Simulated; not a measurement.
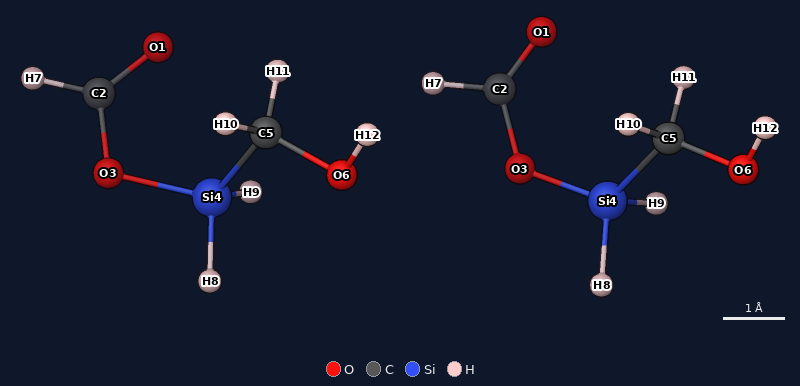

Two geometries of C2H6O3Si, drawn at one scale. One is the start of a relaxation, the other its converged end. The picture is a ball-and-stick view, seen at a tilt.

The calculation used an electronic-structure code, RKS B3LYP/STO-3G. (no spin polarisation; force threshold 0.015 eV/Å; at most 40 steps)

Q: Which of the two is the end point?

A: The left one is the relaxed one. The run was meant to prepare an end point of a later path (torsion) calculation, from a guessed geometry; whether the relaxed structure still is that end point isn't judged here. After 11 accepted moves (12 points after the start) the energy has fallen by 32.4 kcal/mol. Largest force component: 6.5 eV/Å at the start, 0.012 eV/Å at the end. The line search rejected the trial step at point 2 of the run, counted from 0. The atom that moves furthest after the best rigid fit is O1 (0.53 Å). Largest moves by element: O 0.53 Å, H 0.21 Å, C 0.12 Å, Si 0.09 Å. Among the contacts that change: O3–Si4 1.582 → 1.754 Å, Si4–H9 1.553 → 1.447 Å, O1–C2 1.169 → 1.256 Å, O6–H12 0.968 → 1.029 Å. Bond angles that change, for instance: C2–O3–Si4 125.2° → 110.1°, Si4–C5–O6 119.9° → 107.4°, O3–Si4–H8 109.5° → 102.4°. Among other motions, groups turn about O3–Si4 by about 20°. Cost: 30 s on 1 thread of Intel(R) Xeon(R) Platinum 8488C (Sapphire Rapids), on a shared host, peak memory 0.14 GiB.

Limits of the set-up: STO-3G is a minimal basis, so the numbers are rough.
